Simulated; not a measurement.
## Run report: CHFGeN, geometry relaxation

The run: geometry relaxation of CHFGeN, multiplicity 2. Method and program: B3LYP/def2-SVP, UKS.

Figures and captions count atoms from 1; the log counts them from 0 in places.

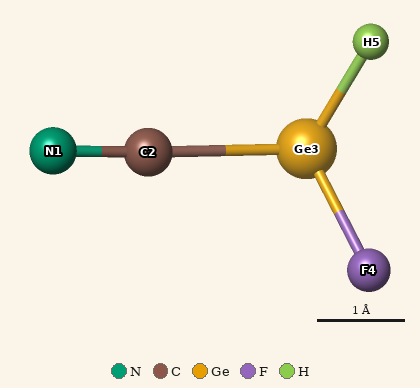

Figure 1. The input geometry (ball-and-stick view, seen on its broad side; atoms are numbered from 1 in the order of the input). Sticks mark near contacts.

The input
```yaml
crystal:
  periodic: [false, false, false]
  atoms:
    - {symbol: "N", position_ang: [-1.036900, -2.307000, 0.030700]}
    - {symbol: C, position_ang: [-0.544000, -1.267300, 0.040100]}
    - {symbol: Ge, position_ang: [0.237100, 0.477900, 0.107700]}
    - {symbol: F, position_ang: [1.896000, 0.253800, -0.276600]}
    - {symbol: H, position_ang: [0.117300, 1.130400, 1.475800]}
basis:
  gaussian:
    orbitals: def2-SVP
magnetization:
  spin_polarized: true
  initial_magnetization: 1
total_charge: 0
relax: {}
hamiltonian:
  xc: {name: B3LYP}
```

Hardware: 1 thread of Arm Neoverse V2, 24 GiB of memory available, shared host.

Run as:
```bash
dft run job.yaml --threads 1 --pin off --max-ram 3480MiB --events-out events.jsonl --progress --plain --runs-dir runs
```

What the program printed
```
The last accepted step is kept in runs//last_step.txt (removed where the run ends without a failure and the disk answers)
Functional definition: B3LYP
  name "B3LYP"
  parameter a0 = 0.2
  parameter ax = 0.72
  parameter ac = 0.81
  exchange = (1 - a0 - ax)*slater_x + ax*b88_x + a0*exact_x
  correlation = (1 - ac)*vwn_rpa_c + ac*lyp_c
856 factors; integrals over basis functions are off by at most 3.0e-4 eV
mean field evaluation 1: about -61760.7846 eV, gradient 3.9e1 eV
mean field evaluation 2: about -61720.0211 eV, gradient 9.0e1 eV
mean field evaluation 4: about -61767.0287 eV, gradient 5.2e0 eV
mean field evaluation 8: about -61767.2124 eV, gradient 2.0e-1 eV
mean field evaluation 16: about -61767.2127 eV, gradient 4.7e-4 eV
mean field -61767.21270674 eV, -2269.9031996523 hartree, gradient 2.1e-5 eV, S^2 0.751891; 0 other end points of the search recorded, 0 dependent functions left out
the calculation of the forces begins
reference -61767.21290541 eV, -2269.9032069532 hartree; 28, 27 occupied and 51, 52 virtual orbitals, 856 factors
relax step   1: F+E_penalty+E_count = -61767.21270674 eV  Δ(F+E_penalty+E_count) = +0.000e0 eV  max|allowed force component| = 1.358e0 eV/Å  Δτ_max = 0.0000 Å  (34 SCF iters, accepted)
these checks for a lower state are left out or cut short: starts, cluster_reference, orbital_swaps, neighbouring_geometries, increment
856 factors; integrals over basis functions are off by at most 2.9e-4 eV
mean field -61767.25842741 eV, -2269.9048798558 hartree, gradient 1.0e-5 eV, S^2 0.752211; 0 other end points of the search recorded, 0 dependent functions left out
the calculation of the forces begins
reference -61767.25862523 eV, -2269.9048871255 hartree; 28, 27 occupied and 51, 52 virtual orbitals, 856 factors
relax step   2: F+E_penalty+E_count = -61767.25842741 eV  Δ(F+E_penalty+E_count) = -4.572e-2 eV  max|allowed force component| = 3.597e-1 eV/Å  Δτ_max = 0.0760 Å  (39 SCF iters, accepted)
these checks for a lower state are left out or cut short: starts, cluster_reference, orbital_swaps, neighbouring_geometries, increment
856 factors; integrals over basis functions are off by at most 2.7e-4 eV
mean field evaluation 32: about -61767.2661 eV, gradient 9.1e-5 eV
mean field -61767.26612026 eV, -2269.9051625629 hartree, gradient 1.3e-5 eV, S^2 0.752187; 0 other end points of the search recorded, 0 dependent functions left out
the calculation of the forces begins
reference -61767.26631854 eV, -2269.9051698495 hartree; 28, 27 occupied and 51, 52 virtual orbitals, 856 factors
relax step   3: F+E_penalty+E_count = -61767.26612026 eV  Δ(F+E_penalty+E_count) = -7.693e-3 eV  max|allowed force component| = 1.234e-1 eV/Å  Δτ_max = 0.0289 Å  (37 SCF iters, accepted)
these checks for a lower state are left out or cut short: starts, cluster_reference, orbital_swaps, neighbouring_geometries, increment
856 factors; integrals over basis functions are off by at most 2.7e-4 eV
mean field -61767.26701196 eV, -2269.9051953321 hartree, gradient 1.4e-5 eV, S^2 0.752204; 0 other end points of the search recorded, 0 dependent functions left out
the calculation of the forces begins
reference -61767.26721017 eV, -2269.9052026162 hartree; 28, 27 occupied and 51, 52 virtual orbitals, 856 factors
relax step   4: F+E_penalty+E_count = -61767.26701196 eV  Δ(F+E_penalty+E_count) = -8.917e-4 eV  max|allowed force component| = 8.022e-2 eV/Å  Δτ_max = 0.0055 Å  (38 SCF iters, accepted)
these checks for a lower state are left out or cut short: starts, cluster_reference, orbital_swaps, neighbouring_geometries, increment
856 factors; integrals over basis functions are off by at most 2.7e-4 eV
mean field -61767.26900536 eV, -2269.9052685884 hartree, gradient 2.6e-5 eV, S^2 0.752279; 0 other end points of the search recorded, 0 dependent functions left out
the calculation of the forces begins
reference -61767.26920342 eV, -2269.9052758669 hartree; 28, 27 occupied and 51, 52 virtual orbitals, 856 factors
relax step   5: F+E_penalty+E_count = -61767.26900536 eV  Δ(F+E_penalty+E_count) = -1.993e-3 eV  max|allowed force component| = 3.256e-2 eV/Å  Δτ_max = 0.0203 Å  (36 SCF iters, accepted)
these checks for a lower state are left out or cut short: starts, cluster_reference, orbital_swaps, neighbouring_geometries, increment
856 factors; integrals over basis functions are off by at most 2.8e-4 eV
mean field -61767.26930591 eV, -2269.9052796333 hartree, gradient 1.5e-5 eV, S^2 0.752312; 0 other end points of the search recorded, 0 dependent functions left out
the calculation of the forces begins
reference -61767.26950388 eV, -2269.9052869084 hartree; 28, 27 occupied and 51, 52 virtual orbitals, 856 factors
relax step   6: F+E_penalty+E_count = -61767.26930591 eV  Δ(F+E_penalty+E_count) = -3.005e-4 eV  max|allowed force component| = 8.722e-2 eV/Å  Δτ_max = 0.0105 Å  (38 SCF iters, accepted)
these checks for a lower state are left out or cut short: starts, cluster_reference, orbital_swaps, neighbouring_geometries, increment
856 factors; integrals over basis functions are off by at most 2.8e-4 eV
mean field -61767.26940677 eV, -2269.9052833399 hartree, gradient 1.8e-5 eV, S^2 0.752330; 0 other end points of the search recorded, 0 dependent functions left out
the calculation of the forces begins
reference -61767.26960467 eV, -2269.9052906127 hartree; 28, 27 occupied and 51, 52 virtual orbitals, 856 factors
relax step   7: F+E_penalty+E_count = -61767.26940677 eV  Δ(F+E_penalty+E_count) = -1.009e-4 eV  max|allowed force component| = 9.609e-3 eV/Å  Δτ_max = 0.0031 Å  (31 SCF iters, accepted)
856 factors; integrals over basis functions are off by at most 2.8e-4 eV
mean field evaluation 64: about -61767.2694 eV, gradient 1.8e-5 eV
```

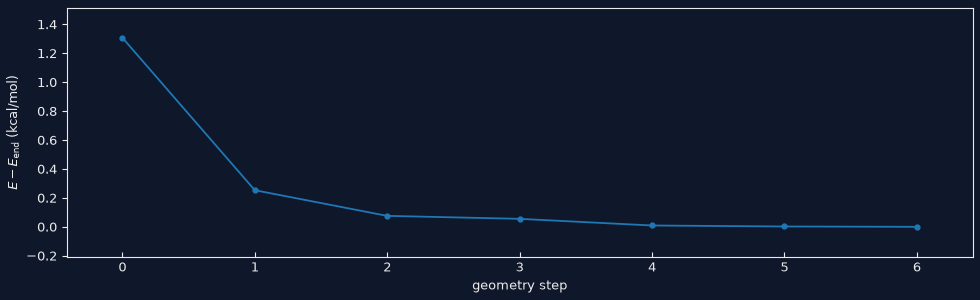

Figure 2. Progress of the relaxation, step by step (the first geometry is step 0 here and step 1 in the log).

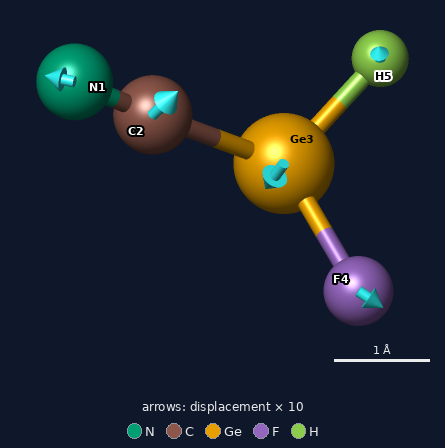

Figure 3. The starting structure with the displacements as teal arrows, magnified 10 times (ball-and-stick view, seen at a tilt). The two geometries are laid on each other by the best rigid fit. The largest moves after the best rigid fit, 0.049 Å, are those of C2 and Ge3. By element the largest moves are C 0.049 Å, Ge 0.048 Å, N 0.034 Å, F 0.032 Å, H 0.020 Å. Among the contacts that change: Ge3–H5 1.520 → 1.554 Å, Ge3–F4 1.718 → 1.746 Å, C2–Ge3 1.913 → 1.939 Å, N1–C2 1.151 → 1.163 Å. Among the angles that change: N1–C2–Ge3 178.0° → 174.0°, C2–Ge3–H5 113.0° → 109.1°. After 6 geometry steps the energy has fallen by 1.31 kcal/mol. The largest force component goes from 1.4 to 0.0096 eV/Å. (Atoms are counted from 1 in the order of the input.)

```
mean field -61767.26940677 eV, -2269.9052833399 hartree, gradient 1.8e-5 eV, S^2 0.752330; 1 other end points of the search recorded, 0 dependent functions left out
the calculation of the forces begins
reference -61767.26960467 eV, -2269.9052906127 hartree; 28, 27 occupied and 51, 52 virtual orbitals, 856 factors
Total energy: -61767.26960467 eV, -2269.9052906127 hartree
Atom 0 at    -1.066334    -2.313447     0.014392 Å, force    -0.003809    -0.007393     0.001029 eV/Å
Atom 1 at    -0.530002    -1.283756     0.083483 Å, force    -0.003352    -0.005237    -0.003316 eV/Å
Atom 2 at     0.227762     0.500660     0.066346 Å, force     0.009390     0.009609     0.006712 eV/Å
Atom 3 at     1.924133     0.268849    -0.275707 Å, force    -0.002125     0.002175    -0.000534 eV/Å
Atom 4 at     0.113942     1.115494     1.489185 Å, force    -0.000105     0.000847    -0.003890 eV/Å
Dipole moment:    -0.094483     0.678760     0.101727 e Å
```

Trajectory as extended XYZ (Å, eV, eV/Å), 7 frames, from step=1 to step=7
```
5
Properties=species:S:1:pos:R:3:forces:R:3 step=1 energy=-61767.21271
N    -1.0369   -2.3070    0.0307   -0.7159  -1.3578  -0.1378
C    -0.5440   -1.2673    0.0401    0.6171   0.9759   0.3368
Ge    0.2371    0.4779    0.1077   -0.7354   0.4725  -0.6299
F     1.8960    0.2538   -0.2766    0.8333  -0.1394  -0.0936
H     0.1173    1.1304    1.4758    0.0009   0.0489   0.5244
5
Properties=species:S:1:pos:R:3:forces:R:3 step=2 energy=-61767.25843
N    -1.0371   -2.3052    0.0557    0.0204   0.1334  -0.0602
C    -0.5420   -1.2519    0.0477   -0.1298  -0.3597   0.0437
Ge    0.2229    0.5180    0.0447   -0.1839   0.1503   0.0921
F     1.9102    0.2535   -0.2573    0.3443  -0.0257  -0.1271
H     0.1154    1.0735    1.4869   -0.0510   0.1017   0.0515
5
Properties=species:S:1:pos:R:3:forces:R:3 step=3 energy=-61767.26612
N    -1.0504   -2.3165    0.0429    0.0103   0.1100  -0.0608
C    -0.5455   -1.2680    0.0516    0.0117  -0.1234   0.1000
Ge    0.2308    0.5104    0.0612   -0.0574   0.0285  -0.0258
F     1.9251    0.2612   -0.2728    0.0278  -0.0049  -0.0003
H     0.1095    1.1007    1.4948    0.0077  -0.0101  -0.0132
5
Properties=species:S:1:pos:R:3:forces:R:3 step=4 energy=-61767.26701
N    -1.0529   -2.3163    0.0395   -0.0106   0.0530  -0.0510
C    -0.5439   -1.2705    0.0562    0.0381  -0.0428   0.0802
Ge    0.2303    0.5104    0.0611   -0.0171  -0.0091  -0.0237
F     1.9264    0.2626   -0.2734   -0.0178   0.0031   0.0069
H     0.1096    1.1015    1.4943    0.0074  -0.0041  -0.0125
5
Properties=species:S:1:pos:R:3:forces:R:3 step=5 energy=-61767.26901
N    -1.0590   -2.3170    0.0219   -0.0143   0.0075  -0.0164
C    -0.5377   -1.2787    0.0737    0.0326   0.0165   0.0258
Ge    0.2279    0.5059    0.0642   -0.0095  -0.0186   0.0140
F     1.9239    0.2646   -0.2741   -0.0085   0.0032  -0.0004
H     0.1144    1.1131    1.4919   -0.0003  -0.0085  -0.0229
5
Properties=species:S:1:pos:R:3:forces:R:3 step=6 energy=-61767.26931
N    -1.0669   -2.3148    0.0157    0.0308   0.0691  -0.0020
C    -0.5316   -1.2835    0.0808   -0.0299  -0.0872   0.0121
Ge    0.2289    0.4992    0.0684   -0.0060   0.0274  -0.0302
F     1.9249    0.2706   -0.2760    0.0040  -0.0063   0.0039
H     0.1141    1.1164    1.4887    0.0011  -0.0030   0.0162
5
Properties=species:S:1:pos:R:3:forces:R:3 step=7 energy=-61767.26941
N    -1.0663   -2.3134    0.0144   -0.0038  -0.0074   0.0010
C    -0.5300   -1.2838    0.0835   -0.0034  -0.0052  -0.0033
Ge    0.2278    0.5007    0.0663    0.0094   0.0096   0.0067
F     1.9241    0.2688   -0.2757   -0.0021   0.0022  -0.0005
H     0.1139    1.1155    1.4892   -0.0001   0.0008  -0.0039
```

Results in brief

- outcome: converged
- total energy: −2269.905291 hartree
- basis functions: 79
- largest force: 0.015 eV/Å
- ⟨S²⟩: 0.752
- SCF solution under orbital rotations: stable
- dipole moment: 3.33 D
- wall time: 31 s
- peak memory: 0.21 GiB
